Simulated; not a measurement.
# H2O on graphene monolayer: molecular dynamics

Aim: see how the atoms of the slab or sheet move when hot. The start is relaxed first. Runs: 180 steps of 0.5 fs under a Langevin thermostat at 300 K; 260 steps of 0.75 fs under a Nosé-Hoover thermostat at 450 K. The slab cell is 3×3, 1 layer thick, and the adsorbate is set down on it by hand.

Program: an electronic-structure code. Level of theory: DFT LDA, plane waves, PAW, scalar-relativistic, no spin polarisation. These are calculated values, not measurements.

**1. The structure to begin with**

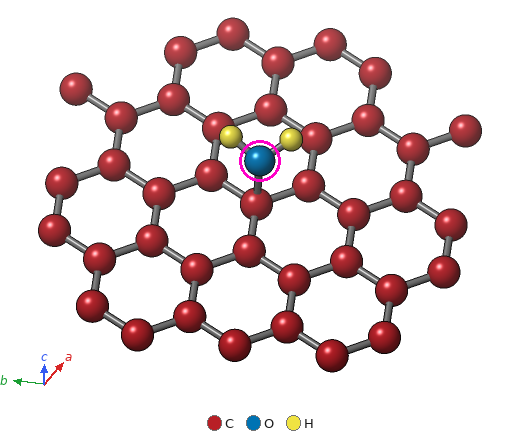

The starting structure, seen from above, slightly tilted (carbon red, oxygen blue, hydrogen yellow). Each atom of the cell is drawn once, at one copy chosen for all pictures, so bonds across the cell's faces may be missing, with copies of the slab's atoms added to fill out the patch. Ringed: O19.

The coordinates stand in the first input below.

**2. Relaxing the start**

Contents of input.yaml:

```yaml
accuracy: low
crystal:
  lattice:
    - [7.398, 0.0, 0.0]
    - [-3.699, 6.406856, 0.0]
    - [0.0, 0.0, 11.0]
  atoms:
    - { symbol: C, position: [0.0, 0.0, 0.0909091] }
    - { symbol: C, position: [0.2222222, 0.1111111, 0.0909091] }
    - { symbol: C, position: [0.0, 0.3333333, 0.0909091] }
    - { symbol: C, position: [0.2222222, 0.4444444, 0.0909091] }
    - { symbol: C, position: [0.0, 0.6666667, 0.0909091] }
    - { symbol: C, position: [0.2222222, 0.7777778, 0.0909091] }
    - { symbol: C, position: [0.3333333, 0.0, 0.0909091] }
    - { symbol: C, position: [0.5555556, 0.1111111, 0.0909091] }
    - { symbol: C, position: [0.3333333, 0.3333333, 0.0909091] }
    - { symbol: C, position: [0.5555556, 0.4444444, 0.0909091] }
    - { symbol: C, position: [0.3333333, 0.6666667, 0.0909091] }
    - { symbol: C, position: [0.5555556, 0.7777778, 0.0909091] }
    - { symbol: C, position: [0.6666667, 0.0, 0.0909091] }
    - { symbol: C, position: [0.8888889, 0.1111111, 0.0909091] }
    - { symbol: C, position: [0.6666667, 0.3333333, 0.0909091] }
    - { symbol: C, position: [0.8888889, 0.4444444, 0.0909091] }
    - { symbol: C, position: [0.6666667, 0.6666667, 0.0909091] }
    - { symbol: C, position: [0.8888889, 0.7777778, 0.0909091] }
    - { symbol: O, position: [0.9505299, 0.4704694, 0.2181818] }
    - { symbol: H, position: [1.0445801, 0.4203011, 0.2363636] }
    - { symbol: H, position: [1.0277376, 0.6168224, 0.2363636] }
basis:
  ecutwfc: 420.0
kpoints:
  mp_grid: { grid: [2, 2, 1] }
hamiltonian:
  xc: lda
  pseudopotentials: { kind: paw, paw: { folder: soft_1 } }
scf:
  occupations: { method: fermi_dirac, width: 0.05 }
  lower_state_search: "off"
relax:
  f_tol: 0.08
  max_steps: 25
  adjacent_minimum: "off"
```

Launch:

```bash
dft run input.yaml --threads 1 --pin off --max-ram 3072MiB --backend cpu --events-out ev --progress --plain --runs-dir out
```

Log (excerpt; [...] marks lines left out):

```text
Warning: <dir> the record states the generating functional pbe (its physics header spells it `PBE`), which answers neither for hamiltonian.xc's functional nor for the lda family's — results may be inconsistent (PPs are generated against a specific XC)
[...]
Warning: RAYON_NUM_THREADS=1 ignored (pool sized by the plan → 1); use --threads N
[...]
Pseudopotentials: kind: paw
Pseudopotential: C, paw, valence charge 4, recommended cutoff 420 eV (normal), <dir>
Pseudopotential: O, paw, valence charge 6, recommended cutoff 420 eV (normal), <dir>
Pseudopotential: H, paw, valence charge 1, recommended cutoff 420 eV (normal), <dir>
Functional definition: SPW92
[...]
Crystal: 21 atoms, lattice volume = 521.377 Å³
Basis set: ecut = 420 eV, 10225 PW (Γ)
Bands: 61, of which v1, the nominal top of the filled ones, is band 40 counted from 1 (39 counted from 0)
Symmetry: 1 space group operations
Space group: P1 (ITA 1), of the structure as read, at distance tolerance 8.0e-5 Å
k-points: 4
[...]
SCF iter   1: F=—  HF=-4967.038401 eV  |F-HF|=—  |Δ(HF+E_count)|=         —  Δρ=7.72e-2  dr2=2.99e1  ethr=3.10e-3  ⟨swp⟩=8.5  Hψ=1372  notcnv=0  defer=30
[...]
relax step   1: F+E_penalty+E_count = -4953.51422693 eV  Δ(F+E_penalty+E_count) = +0.000e0 eV  max|allowed force component| = 1.073e1 eV/Å  Δτ_max = 0.0000 Å  (8 SCF iters, dr2 threshold 1.00e-4 eV, accepted)
[...]
relax step   6: F+E_penalty+E_count = -4958.81857362 eV  Δ(F+E_penalty+E_count) = -4.184e-1 eV  max|allowed force component| = 1.007e0 eV/Å  Δτ_max = 0.1952 Å  (7 SCF iters, dr2 threshold 1.00e-4 eV, accepted)
[...]
relax step   7: F+E_penalty+E_count = -4959.00238378 eV  Δ(F+E_penalty+E_count) = -1.838e-1 eV  max|allowed force component| = 4.051e-1 eV/Å  Δτ_max = 0.2000 Å  (5 SCF iters, dr2 threshold 1.00e-4 eV, accepted)
[...]
```

**3. The log goes on: start relaxed**

The log, continued:

```text
relax step   8: F+E_penalty+E_count = -4959.08056083 eV  Δ(F+E_penalty+E_count) = -7.818e-2 eV  max|allowed force component| = 1.471e-1 eV/Å  Δτ_max = 0.2000 Å  (7 SCF iters, dr2 threshold 2.65e-5 eV, accepted)
preconditioner: auto → LDOS  [metal: Δε(μ)=0.005 eV  Ē_g=14.518 eV  σ=0.050 eV  W_gap=0.02  n_scr=72 (ndim 8)  ℏωp=14.5 eV  f_vac=0.609  D(μ)=9.73/eV (n_scr^D=54)  β→1.0]
relax step   9: F+E_penalty+E_count = -4959.09678234 eV  Δ(F+E_penalty+E_count) = -1.622e-2 eV  max|allowed force component| = 2.000e-1 eV/Å  Δτ_max = 0.2000 Å  (9 SCF iters, accepted)
preconditioner: auto → LDOS  [metal: Δε(μ)=0.007 eV  Ē_g=14.556 eV  σ=0.050 eV  W_gap=0.03  n_scr=72 (ndim 8)  ℏωp=14.5 eV  f_vac=0.609  D(μ)=9.71/eV (n_scr^D=54)  β→1.0]
relax step  10: F+E_penalty+E_count = -4959.09849366 eV  Δ(F+E_penalty+E_count) = -1.711e-3 eV  max|allowed force component| = 2.217e-1 eV/Å  Δτ_max = 0.0541 Å  (8 SCF iters, accepted)
preconditioner: auto → LDOS  [metal: Δε(μ)=0.017 eV  Ē_g=14.533 eV  σ=0.050 eV  W_gap=0.08  n_scr=72 (ndim 8)  ℏωp=14.5 eV  f_vac=0.609  D(μ)=9.62/eV (n_scr^D=54)  β→1.0]
relax step  11: F+E_penalty+E_count = -4959.09439711 eV  Δ(F+E_penalty+E_count) = +4.097e-3 eV  max|allowed force component| = 7.918e-1 eV/Å  Δτ_max = 0.1532 Å  (6 SCF iters, dr2 threshold 4.91e-5 eV, rejected (line search))
preconditioner: auto → LDOS  [metal: Δε(μ)=0.009 eV  Ē_g=14.578 eV  σ=0.050 eV  W_gap=0.04  n_scr=72 (ndim 8)  ℏωp=14.5 eV  f_vac=0.609  D(μ)=9.70/eV (n_scr^D=54)  β→1.0]
relax step  12: F+E_penalty+E_count = -4959.10213208 eV  Δ(F+E_penalty+E_count) = -3.638e-3 eV  max|allowed force component| = 4.543e-2 eV/Å  Δτ_max = 0.0766 Å  (8 SCF iters, accepted)
preconditioner: auto → LDOS  [metal: Δε(μ)=0.016 eV  Ē_g=14.545 eV  σ=0.050 eV  W_gap=0.08  n_scr=72 (ndim 8)  ℏωp=14.5 eV  f_vac=0.609  D(μ)=9.60/eV (n_scr^D=54)  β→1.0]
relax step  13: F+E_penalty+E_count = -4959.09397678 eV  Δ(F+E_penalty+E_count) = +8.155e-3 eV  max|allowed force component| = 9.017e-1 eV/Å  Δτ_max = 0.0986 Å  (9 SCF iters, rejected (line search))
preconditioner: auto → LDOS  [metal: Δε(μ)=0.011 eV  Ē_g=14.578 eV  σ=0.050 eV  W_gap=0.05  n_scr=72 (ndim 8)  ℏωp=14.5 eV  f_vac=0.609  D(μ)=9.66/eV (n_scr^D=54)  β→1.0]
relax step  14: F+E_penalty+E_count = -4959.10321701 eV  Δ(F+E_penalty+E_count) = -1.085e-3 eV  max|allowed force component| = 9.307e-2 eV/Å  Δτ_max = 0.0417 Å  (8 SCF iters, accepted)
preconditioner: auto → LDOS  [metal: Δε(μ)=0.017 eV  Ē_g=14.567 eV  σ=0.050 eV  W_gap=0.08  n_scr=72 (ndim 8)  ℏωp=14.5 eV  f_vac=0.609  D(μ)=9.57/eV (n_scr^D=54)  β→1.0]
relax step  15: F+E_penalty+E_count = -4959.10417801 eV  Δ(F+E_penalty+E_count) = -9.610e-4 eV  max|allowed force component| = 7.567e-2 eV/Å  Δτ_max = 0.0500 Å  (8 SCF iters, accepted)
preconditioner: auto → LDOS  [metal: Δε(μ)=0.028 eV  Ē_g=14.564 eV  σ=0.050 eV  W_gap=0.14  n_scr=72 (ndim 8)  ℏωp=14.5 eV  f_vac=0.609  D(μ)=9.36/eV (n_scr^D=54)  β→1.0]
relax step  16: F+E_penalty+E_count = -4959.10536342 eV  Δ(F+E_penalty+E_count) = -1.185e-3 eV  max|allowed force component| = 1.459e-1 eV/Å  Δτ_max = 0.0721 Å  (8 SCF iters, accepted)
preconditioner: auto → LDOS  [insulator: Δε(μ)=0.118 eV  Ē_g=14.572 eV  σ=0.050 eV  W_gap=0.53  n_scr=72 (ndim 8)  ℏωp=14.5 eV  f_vac=0.609  D(μ)=6.45/eV (n_scr^D=22)  ε∞_Penn≈2.0  β→1.0]
relax step  17: F+E_penalty+E_count = -4959.10785582 eV  Δ(F+E_penalty+E_count) = -2.492e-3 eV  max|allowed force component| = 6.199e-2 eV/Å  Δτ_max = 0.1125 Å  (5 SCF iters, dr2 threshold 1.41e-5 eV, accepted)
preconditioner: auto → LDOS  [metal: Δε(μ)=0.098 eV  Ē_g=14.567 eV  σ=0.050 eV  W_gap=0.46  n_scr=72 (ndim 8)  ℏωp=14.5 eV  f_vac=0.609  D(μ)=7.16/eV (n_scr^D=34)  β→1.0]
relax step  18: F+E_penalty+E_count = -4959.10785897 eV  Δ(F+E_penalty+E_count) = -3.148e-6 eV  max|allowed force component| = 6.243e-2 eV/Å  Δτ_max = 0.0000 Å  (5 SCF iters, accepted)
preconditioner: auto → LDOS  [insulator: Δε(μ)=0.150 eV  Ē_g=14.556 eV  σ=0.050 eV  W_gap=0.63  n_scr=72 (ndim 8)  ℏωp=14.5 eV  f_vac=0.609  D(μ)=5.45/eV (n_scr^D=22)  ε∞_Penn≈2.0  β→1.0]
relax step  19: F+E_penalty+E_count = -4959.10080455 eV  Δ(F+E_penalty+E_count) = +7.054e-3 eV  max|allowed force component| = 8.206e-1 eV/Å  Δτ_max = 0.1646 Å  (8 SCF iters, rejected (line search))
preconditioner: auto → LDOS  [metal: Δε(μ)=0.104 eV  Ē_g=14.574 eV  σ=0.050 eV  W_gap=0.48  n_scr=72 (ndim 8)  ℏωp=14.5 eV  f_vac=0.609  D(μ)=6.99/eV (n_scr^D=34)  β→1.0]
relax step  20: F+E_penalty+E_count = -4959.10835723 eV  Δ(F+E_penalty+E_count) = -4.983e-4 eV  max|allowed force component| = 2.401e-1 eV/Å  Δτ_max = 0.0803 Å  (8 SCF iters, accepted)
preconditioner: auto → LDOS  [metal: Δε(μ)=0.103 eV  Ē_g=14.566 eV  σ=0.050 eV  W_gap=0.47  n_scr=72 (ndim 8)  ℏωp=14.5 eV  f_vac=0.609  D(μ)=7.04/eV (n_scr^D=34)  β→1.0]
relax step  21: F+E_penalty+E_count = -4959.10828459 eV  Δ(F+E_penalty+E_count) = +7.264e-5 eV  max|allowed force component| = 3.606e-1 eV/Å  Δτ_max = 0.0822 Å  (4 SCF iters, dr2 threshold 5.77e-5 eV, rejected (line search))
preconditioner: auto → LDOS  [metal: Δε(μ)=0.094 eV  Ē_g=14.570 eV  σ=0.050 eV  W_gap=0.44  n_scr=72 (ndim 8)  ℏωp=14.5 eV  f_vac=0.610  D(μ)=7.38/eV (n_scr^D=34)  β→1.0]
relax step  22: F+E_penalty+E_count = -4959.11004837 eV  Δ(F+E_penalty+E_count) = -1.691e-3 eV  max|allowed force component| = 2.977e-2 eV/Å  Δτ_max = 0.0396 Å  (8 SCF iters, accepted)
Free energy (F): -4959.110048 eV
Harris-Foulkes:  -4959.110048 eV  (|F-HF|=3.32e-9)
Internal energy: -4959.054907 eV  (E = F + TS)
E sigma→0 (E₀):  -4959.082478 eV
Entropy (-TS):   -0.055142 eV (-2.626 meV/atom)
Fermi energy:    -1.219646 eV
--- Per-component energies (eV) ---
  E_band       = -818.892606
  E_kinetic    = 1784.112080
  E_local      = -15084.807247  (includes V_loc(G=0)·N_el)
[...]
  E_nonlocal   = 496.342418
  E_hartree    = 6665.550487
  E_xc         = -920.691045
  E_vxc        = -1142.933460  (∫ρ·V_xc dr)
  E_paw        = -1820.684407  (= ΣΔE_a)
  E_vpaw       = -202.707429  (= ΣTr[D̂ρ^β])
  E_aug_tail   = -0.000966  (compensation charges beyond the density's cutoff)
  E_ewald      = 3919.895869
  E_core_change = 1.227906  (= ΣΔE_core)
  E_smearing   = -0.055142  (= −TS)
  E_closure    = 0.000000  (closes the sum)
  Σ components = -4959.110048   (vs F -4959.110048, Δ=0.00e0)
--- Forces (eV/Å), atoms counted from 1 ---
  atom   1  C      0.00400270    -0.01087207    -0.00070977
  atom   2  C     -0.00111964    -0.01959697    -0.00018473
  atom   3  C      0.01830888    -0.00383903    -0.00143310
  atom   4  C     -0.00919652    -0.01404311    -0.00046206
  atom   5  C     -0.00757938    -0.01216219     0.00018456
  atom   6  C      0.00732503     0.00440874    -0.00049262
  atom   7  C     -0.01719779    -0.00707831    -0.00033249
  atom   8  C      0.00700248     0.01118747    -0.00025650
  atom   9  C     -0.00192591     0.01278553    -0.00040008
  atom  10  C     -0.00574248     0.00316942    -0.00042038
  atom  11  C     -0.00931105     0.00621260    -0.00094138
  atom  12  C      0.01086342    -0.00139496    -0.00029805
  atom  13  C      0.00685477     0.00155676    -0.00037512
  atom  14  C     -0.00205186     0.00115952    -0.00047791
  atom  15  C      0.00281594    -0.00499113     0.00042564
  atom  16  C     -0.00838885     0.01554341     0.00065014
  atom  17  C     -0.00523410     0.00432682    -0.00071315
  atom  18  C     -0.00121499     0.01168630    -0.00039522
  atom  19  O      0.02354868    -0.02153722    -0.01900526
  atom  20  H      0.00403673     0.00431287     0.02951621
  atom  21  H     -0.01578114     0.01917454    -0.00929700
  max |Σ_I F_I| component: 5.42e-3 eV/Å
--- Relaxed structure (22 steps of the walk, 18 accepted, 0 SCFs on fresh bases) ---
  F+E_penalty+E_count = -4959.11004837 eV   max|allowed force component| = 2.977e-2 eV/Å
  atoms:
    - { symbol: C, position: [-0.001293277598972607, -6.861990265940894e-5, 0.07582255772290264] }
    - { symbol: C, position: [0.22116780211296744, 0.11119793293058286, 0.0757313995301191] }
    - { symbol: C, position: [-0.0005836689594077293, 0.3327193315934916, 0.07558421139115253] }
    - { symbol: C, position: [0.22042268374240223, 0.44330717998624636, 0.07577879892714404] }
    - { symbol: C, position: [-0.0016901261185906513, 0.665421814597566, 0.07554349954381624] }
    - { symbol: C, position: [0.22167927877111757, 0.7770994128541103, 0.07560702929542659] }
    - { symbol: C, position: [0.33286513734470824, -0.0004961358393838797, 0.07566308220829514] }
    - { symbol: C, position: [0.5535809349306234, 0.10980953393607736, 0.07558867138320909] }
    - { symbol: C, position: [0.3316318096838099, 0.33199536987152906, 0.07578793426358824] }
    - { symbol: C, position: [0.5547967145925696, 0.44363266365545784, 0.07562917884484352] }
    - { symbol: C, position: [0.33211073212499354, 0.6665729041487926, 0.07568092574208897] }
    - { symbol: C, position: [0.5543956912648996, 0.7777804380940095, 0.07576138540026231] }
    - { symbol: C, position: [0.6648045404463198, -0.0014113593874045724, 0.07572819071214124] }
    - { symbol: C, position: [0.8880175746283061, 0.11021306496369908, 0.07578212939474478] }
    - { symbol: C, position: [0.6651776127625227, 0.3330812525277512, 0.07537955094314658] }
    - { symbol: C, position: [0.8875597352440298, 0.4442626166182449, 0.0751807579053685] }
    - { symbol: C, position: [0.6660473369832498, 0.6660806500763234, 0.07575305686719265] }
    - { symbol: C, position: [0.8868657712565957, 0.7766120954478177, 0.07577150392963725] }
    - { symbol: O, position: [1.0227907570047905, 0.5262181298826651, 0.356438233983014] }
    - { symbol: H, position: [1.0234532536538414, 0.40427447312674075, 0.32406571110167437] }
    - { symbol: H, position: [0.9990474061292218, 0.58929005081834, 0.28499499091023184] }
```

Run time: 2.1 min. Hardware: 1 thread of Arm Neoverse V1, shared host; peak memory 0.56 GiB.

The steps of the relaxation:

```csv
step,energy from step 1 (eV/cell),largest force component (eV/Å)
1,0.0000,10.7325
2,-2.5423,5.9858
3,-3.4502,3.1748
4,-4.1954,2.6324
5,-4.8860,1.6809
6,-5.3043,1.0071
7,-5.4882,0.4051
8,-5.5663,0.1471
9,-5.5826,0.2000
10,-5.5843,0.2217
11x,-5.5802,0.7918
12,-5.5879,0.0454
13x,-5.5798,0.9017
14,-5.5890,0.0931
15,-5.5900,0.0757
16,-5.5911,0.1459
17,-5.5936,0.0620
18,-5.5936,0.0624
19x,-5.5866,0.8206
20,-5.5941,0.2401
21x,-5.5941,0.3606
22,-5.5958,0.0298
```

Step 1 is the start. Step 18 solves the same geometry again. 4 steps were tried and not accepted (marked x).

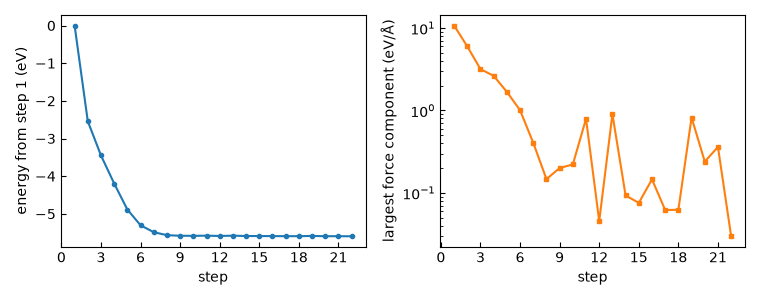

Energy and largest force along the relaxation.

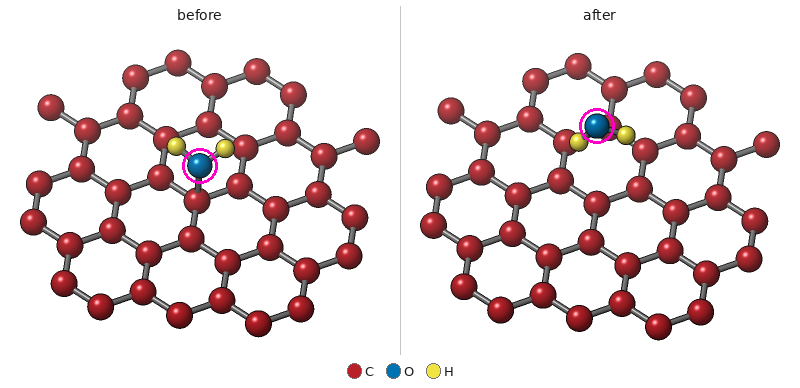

Before and after, at one scale. Each atom of the cell is drawn once, at one copy chosen for all pictures, so bonds across the cell's faces may be missing, with copies of the slab's atoms added to fill out the patch.

The atom that moved most is O19, by 1.60 Å.

**4. Run 1**

180 steps of 0.5 fs under a Langevin thermostat at 300 K, from the relaxed start.

Contents of input.yaml:

```yaml
accuracy: low
crystal:
  lattice:
    - [7.398, 0.0, 0.0]
    - [-3.699, 6.406856, 0.0]
    - [0.0, 0.0, 11.0]
  atoms:
    - { symbol: C, position: [-0.00129328, -6.862e-05, 0.07582256] }
    - { symbol: C, position: [0.2211678, 0.11119793, 0.0757314] }
    - { symbol: C, position: [-0.00058367, 0.33271933, 0.07558421] }
    - { symbol: C, position: [0.22042268, 0.44330718, 0.0757788] }
    - { symbol: C, position: [-0.00169013, 0.66542181, 0.0755435] }
    - { symbol: C, position: [0.22167928, 0.77709941, 0.07560703] }
    - { symbol: C, position: [0.33286514, -0.00049614, 0.07566308] }
    - { symbol: C, position: [0.55358093, 0.10980953, 0.07558867] }
    - { symbol: C, position: [0.33163181, 0.33199537, 0.07578793] }
    - { symbol: C, position: [0.55479671, 0.44363266, 0.07562918] }
    - { symbol: C, position: [0.33211073, 0.6665729, 0.07568093] }
    - { symbol: C, position: [0.55439569, 0.77778044, 0.07576139] }
    - { symbol: C, position: [0.66480454, -0.00141136, 0.07572819] }
    - { symbol: C, position: [0.88801757, 0.11021306, 0.07578213] }
    - { symbol: C, position: [0.66517761, 0.33308125, 0.07537955] }
    - { symbol: C, position: [0.88755974, 0.44426262, 0.07518076] }
    - { symbol: C, position: [0.66604734, 0.66608065, 0.07575306] }
    - { symbol: C, position: [0.88686577, 0.7766121, 0.0757715] }
    - { symbol: O, position: [1.02279076, 0.52621813, 0.35643823] }
    - { symbol: H, position: [1.02345325, 0.40427447, 0.32406571] }
    - { symbol: H, position: [0.99904741, 0.58929005, 0.28499499] }
basis:
  ecutwfc: 420.0
kpoints:
  mp_grid: { grid: [2, 2, 1] }
hamiltonian:
  xc: lda
  pseudopotentials: { kind: paw, paw: { folder: soft_1 } }
scf:
  occupations: { method: fermi_dirac, width: 0.05 }
  lower_state_search: "off"
md:
  timestep: 0.5
  n_steps: 180
  ensemble: nvt_langevin
  temperature: 300.0
  initial_velocities: maxwell_boltzmann
  seed: 249386
  friction: 0.01
```

Launch:

```bash
dft run input.yaml --threads 1 --pin off --max-ram 3072MiB --backend cpu --events-out ev --progress --plain --runs-dir out
```

Log (excerpt; [...] marks lines left out):

```text
Warning: md: disabling space-group detection — thermal motion breaks the input geometry's symmetry, so no spatial operation reduces the k-mesh or symmetrises the density; time reversal is kept, so that k and −k are solved as one point where they differ and the mesh holds both, and exact [...]
Warning: <dir> the record states the generating functional pbe (its physics header spells it `PBE`), which answers neither for hamiltonian.xc's functional nor for the lda family's — results may be inconsistent (PPs are generated against a specific XC)
[...]
Warning: RAYON_NUM_THREADS=1 ignored (pool sized by the plan → 1); use --threads N
[...]
[... 1 set-up line as earlier in the session ...]
[...]
md step     0: t =     0.00 fs  T =   285.7 K  F+E_penalty+E_count = -4959.11004837 eV  E_kin = 0.775560 eV  (13 SCF iters)
[...]
md step     8: t =     4.00 fs  T =   179.3 K  F+E_penalty+E_count = -4958.82164895 eV  E_kin = 0.486653 eV  (5 SCF iters)
[...]
md step    16: t =     8.00 fs  T =   107.5 K  F+E_penalty+E_count = -4958.60324484 eV  E_kin = 0.291891 eV  (5 SCF iters)
[...]
md step    24: t =    12.00 fs  T =   177.6 K  F+E_penalty+E_count = -4958.74924204 eV  E_kin = 0.482006 eV  (5 SCF iters)
[...]
md step    32: t =    16.00 fs  T =   182.9 K  F+E_penalty+E_count = -4958.73059544 eV  E_kin = 0.496536 eV  (5 SCF iters)
md step    33: t =    16.50 fs  T =   175.5 K  F+E_penalty+E_count = -4958.72637338 eV  E_kin = 0.476465 eV  (5 SCF iters)
```

**5. The log goes on: dynamics from the start**

The log, continued (excerpt; [...] marks lines left out):

```text
md step    34: t =    17.00 fs  T =   174.4 K  F+E_penalty+E_count = -4958.72281791 eV  E_kin = 0.473274 eV  (5 SCF iters)
[...]
md step    56: t =    28.00 fs  T =   135.9 K  F+E_penalty+E_count = -4958.61599441 eV  E_kin = 0.368936 eV  (6 SCF iters)
[...]
md step    78: t =    39.00 fs  T =   173.1 K  F+E_penalty+E_count = -4958.67866366 eV  E_kin = 0.469885 eV  (5 SCF iters)
[...]
  atom   3  C     -1.16447023    -0.37686258     0.96782820
  atom   4  C      0.58670110    -0.24510505    -0.18400553
  atom   5  C      1.63225935    -1.47221208    -0.74643925
  atom   6  C      0.49622208     1.90444963     0.50949481
  atom   7  C      0.90476095    -0.86410451    -0.17095337
  atom   8  C     -0.36763504    -0.48922726    -0.12958939
[...]
--- MD trajectory: 180 steps, t = 0.0 → 90.0 fs ---
  final state: T = 176.4 K   F+E_penalty+E_count = -4958.57745955 eV   E_kin = 0.478708 eV
```

It took 14 min on 1 thread of Arm Neoverse V1, shared host; peak memory 0.62 GiB.

(Part 1 of 3 ends here.)
